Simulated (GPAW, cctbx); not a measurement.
# How far are the atoms of HfScAl4 from free atoms?

Question: by how much does bonding change the X-ray structure factors of HfScAl4, how firmly does DFT give the change, and what does a routine refinement make of it?

The start was made by putting kin elements into a known structure type; the compound need not exist, or be stable, in this form. All numbers below are calculated.

**1. Relax the structure**

The density hangs on the geometry, so cell and atoms are relaxed first, with the symmetry held. The cutoff is set higher than for the density because stress converges slowly with plane waves.

Settings: GPAW 26.7.0, PBE, 570 eV, 5×5×5 k-points, Fermi–Dirac width 0.1 eV, BFGS to 0.03 eV/Å.

```text
cell
1.0
    -2.610500000    4.521518633    0.000000000
    -5.221000000    0.000000000    0.000000000
    -2.610500000    1.507172878    4.332333333
Hf Sc Al
1 1 4
Direct
0.251833340 0.251833340 0.244499980
0.993600007 0.993600007 0.019199979
0.614250005 0.134000010 0.637499980
0.624366673 0.624366673 0.126899981
0.614250005 0.614250005 0.637499980
0.134000010 0.614250005 0.637499980
```

```console
$ OMP_NUM_THREADS=1 mpirun -n 4 gpaw python run.py > gpaw.log
```

```text
BFGS:    0      -29.718043        1.276647
BFGS:    1      -29.795557        0.843099
BFGS:    2      -29.889825        0.365906
BFGS:    3      -29.900603        0.301930
...
BFGS:   11      -29.925979        0.038881
BFGS:   12      -29.926125        0.031792
BFGS:   13      -29.926256        0.024079
cell  5.3182 5.3182 5.3219  60.02 60.02 60.00
volume 106.473 A^3, largest force 0.023 eV/A, largest stress 0.19 GPa
```

After 13 steps the volume has changed by +4.1 % and the energy by -0.208 eV; the largest stress left is 0.19 GPa. It took 54 s on 4 cores of AMD EPYC 9B45 (Zen 5) (shared host), peak memory 1.2 GiB.

Relaxed structure: R3m (no. 160), a = 5.3182 Å, b = 5.3182 Å, c = 13.0405 Å, α = 90.00°, β = 90.00°, γ = 120.00°.

| atom | mult. | x | y | z |
| --- | --- | --- | --- | --- |
| Hf1 | 3 | 2/3 | 1/3 | 0.0862 |
| Sc1 | 3 | 0 | 0 | 0.0029 |
| Al1 | 9 | 0.6665 | 0.8333 | 0.2112 |
| Al2 | 3 | 1/3 | 2/3 | 0.0448 |

**2. The all-electron density**

X-rays see the whole electron density, so the PAW density is rebuilt with its core regions. Subtracting spherical free atoms from the same code cancels the cores and leaves the deformation density Δρ, the part due to bonding.

Settings: PBE, 450 eV, 6×6×6 k-points, Fermi–Dirac width 0.1 eV; primitive cell of 6 atoms.

```console
$ OMP_NUM_THREADS=1 mpirun -n 4 gpaw python run.py > gpaw.log
```

```text
|iter:   1|       0s |  -30.278361 | +0.44 |       |
|iter:   2|       0s |  -30.177573 | -1.28 | -1.12 |
|iter:   3|       0s |  -29.927796 | -0.59 | -1.15 |
...
|iter:   9|       3s |  -29.894445c| -5.75 | -3.79 |
|iter:  10|       4s |  -29.894444c| -6.67 | -4.47c|
|iter:  11|       4s |  -29.894445c| -8.19c| -4.97c|
```

```text
grid (54, 54, 54)  electrons 145.000  moved by bonding 1.026 e
deformation density beyond 0.5 A of the nuclei: max 0.099, min -0.066 e/A^3
atom        x       y       z   Voronoi charge  moment
Hf1    0.2471  0.2471  0.2587      0.197       0.00
Sc2    0.9971  0.9971  0.0088      0.068       0.00
Al3    0.6220  0.1222  0.6337     -0.067       0.00
Al4    0.6219  0.6219  0.1343     -0.065       0.00
Al5    0.6220  0.6220  0.6337     -0.067       0.00
Al6    0.1222  0.6220  0.6337     -0.067       0.00
mean inner potential of superposed free atoms 20.300 V
total magnetic moment 0.000 muB
```

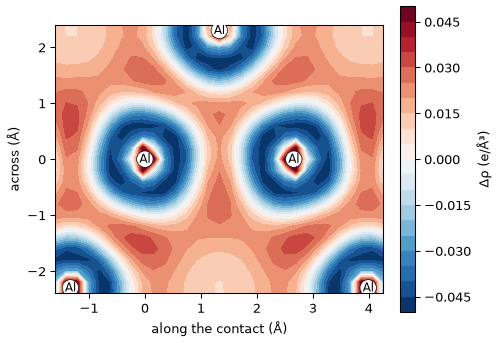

Deformation density in a plane through the shortest contact of the Al atom at the origin; red gains electrons, blue loses them.

Al gains most (-0.07 e) and Hf loses most (+0.20 e), in averages over each element's sites, as electronegativity suggests. Along the shortest contact from the Al atom at the map's origin, Al–Al at 2.66 Å, Δρ is +0.02 e/Å³ at the midpoint: little piles up between the atoms. At the midpoints of other shortest contacts it is +0.01 (Hf–Al, 3.12 Å), 0.00 (Sc–Al, 3.12 Å) and +0.01 (Hf–Sc, 3.26 Å) e/Å³. Point values carry grid noise of about 0.01 e/Å³. The run needed 11 iterations, 9.4 s.

**3. Structure factors**

The Fourier components of Δρ, added to those of the free atoms, give the static X-ray structure factors; the Mott–Bethe relation turns them into the Fourier components V of the potential that fast electrons feel.

```text
static structure factors of the conventional cell: F in electrons, V (Mott-Bethe) in volts
   h  k  l      d  |F| table  |F| free   |F| DFT   change   |V| free  |V| DFT  change %
   0  0  3  4.3468   154.463   154.341   154.094   -0.247     1.848    1.916      3.6
   1  0  1  4.3428   154.402   154.279   154.031   -0.249     1.846    1.913      3.7
   1  0 -2  3.7618   144.747   144.716   144.532   -0.185     1.652    1.689      2.3
   1  0  4  2.6610   231.514   231.245   230.637   -0.608     4.852    4.914      1.3
   1  1  0  2.6591   231.475   231.206   230.593   -0.613     4.849    4.912      1.3
   1  0 -5  2.2695   230.711   230.393   229.610   -0.783     4.925    4.985      1.2
   1  1  3  2.2683   230.813   230.494   229.709   -0.785     4.925    4.985      1.2
   2  0 -1  2.2678   230.747   230.428   229.642   -0.786     4.923    4.983      1.2
   0  0  6  2.1734   169.908   169.678   169.066   -0.612     3.730    3.784      1.4
   2  0  2  2.1714   169.642   169.411   168.794   -0.617     3.722    3.776      1.5
   2  0 -4  1.8809   109.862   109.560   110.381    0.820     0.682    0.641     -6.1
   1  0  7  1.7270   130.418   130.092   130.456    0.364     1.320    1.304     -1.2
   2  0  5  1.7262   130.393   130.067   130.431    0.364     1.320    1.304     -1.2
   2  1  1  1.7255   130.463   130.137   130.499    0.362     1.322    1.306     -1.2
```

The largest X-ray change is +0.82 e on 2 0 -4, 0.7 % of |F|. For electrons V goes as (Z − F)/g², so a change of F counts against Z − F, which is small at low angle and wherever the atoms' terms cancel: |V| of 2 0 -4 moves by -6.1 % (0.68 to 0.64 V) against +0.7 % in |F|. The last three rows still change by up to 0.36 e; the table stops while the angles are still low. The tabulated Hartree–Fock atoms differ from the free DFT atoms by up to 0.33 e, so the choice of reference atom matters too.

**4. How cheap can the run be?**

Cutoff and k-mesh: one is changed at a time, to find what the result needs.

```csv
run,ΔF 2 0 -4 (e),ΔF 2 0 -1 (e),ΔF 113 (e),q(Al) (e),moved (e),time
450 eV 6×6×6,+0.820,-0.786,-0.785,-0.067,1.026,9.4 s
250 eV 6×6×6,+0.806,-0.798,-0.797,-0.068,1.012,5.4 s
350 eV 6×6×6,+0.819,-0.787,-0.786,-0.067,1.023,7.5 s
750 eV 6×6×6,+0.821,-0.786,-0.787,-0.066,1.040,16 s
450 eV 2×2×2,+0.951,-0.784,-0.785,-0.040,0.982,5.7 s
450 eV 3×3×3,+0.836,-0.801,-0.800,-0.066,1.037,5.3 s
```

Within 0.02 e of the base on all three: 450 eV 3×3×3, 250 eV 6×6×6, 350 eV 6×6×6 and 750 eV 6×6×6. The largest error, 0.131 e, comes with 450 eV 2×2×2. Times are from shared hosts.

**5. Refining ordinary atoms against data with bonding**

Routine crystallography fits spherical atoms. To see the bias, intensities are simulated from tabulated atoms plus the DFT change ΔF, so that bonding alone can misfit (4908 reflections of the full sphere, merged to the counts below, to 0.45 Å, 1.5 % proportional noise plus counting noise, assumed isotropic U as listed, Δρ smeared by the mean U) and refined with cctbx over different ranges.

| range | data | R1 | GooF | U Hf1 (true 0.0034) | U Sc1 (true 0.0054) | U Al1 (true 0.0063) | U Al2 (true 0.0063) | largest shift (Å) | Δρ max, min (e/Å³) |
| --- | --- | --- | --- | --- | --- | --- | --- | --- | --- |
| all data | 979 | 0.0040 | 0.97 | 0.0034 | 0.0054 | 0.0062 | 0.0064 | 0.0004 | 0.29, -0.29 |
| low resolution, d > 0.84 | 173 | 0.0038 | 1.09 | 0.0034 | 0.0052 | 0.0060 | 0.0061 | 0.0014 | 0.13, -0.17 |
| high order, d < 0.75 | 740 | 0.0041 | 0.94 | 0.0034 | 0.0054 | 0.0062 | 0.0064 | 0.0005 | 0.22, -0.16 |
| occupancies free, d > 0.7 | 283 | 0.0039 | 1.07 | 0.0034 | 0.0054 | 0.0061 | 0.0063 | 0.0004 | 0.17, -0.22 |

With all data GooF is 0.97, so at this noise the bonding hardly shows; the top residual peak lies 1.55 Å from Al and 1.55 Å from Al, between them. No U is off by more than 3 s.u. at low resolution. With Hf1 held at 1 and the scale free, the other occupancies refine to Sc1 1.000(0.004), Al1 1.000(0.004) and Al2 1.000(0.007), within three s.u. of full.

**6. Answer**

Bonding moves 1.03 e in the primitive cell of HfScAl4 and changes the structure factors of the conventional cell in the table above by at most 0.82 e (2 0 -4, 0.7 %). The shortest bond, Al–Al, has Δρ = +0.02 e/Å³ at its midpoint. Within 0.02 e of the base on all three: 450 eV 3×3×3, 250 eV 6×6×6, 350 eV 6×6×6 and 750 eV 6×6×6. The largest error, 0.131 e, comes with 450 eV 2×2×2. With all data GooF is 0.97, so at this noise the bonding hardly shows. Limits: static density, frozen cores, no spin–orbit coupling.

[Outputs are excerpts: Python notices, other lines and further rows are left out; steps that failed or that the build refused (PBEsol, TPSS) are not shown.]

[Logs are printed without paths, hosts, clocks, repeated set-up lines and the standing remarks that a program may print on its own settings, such as how far it seeks lower states.]
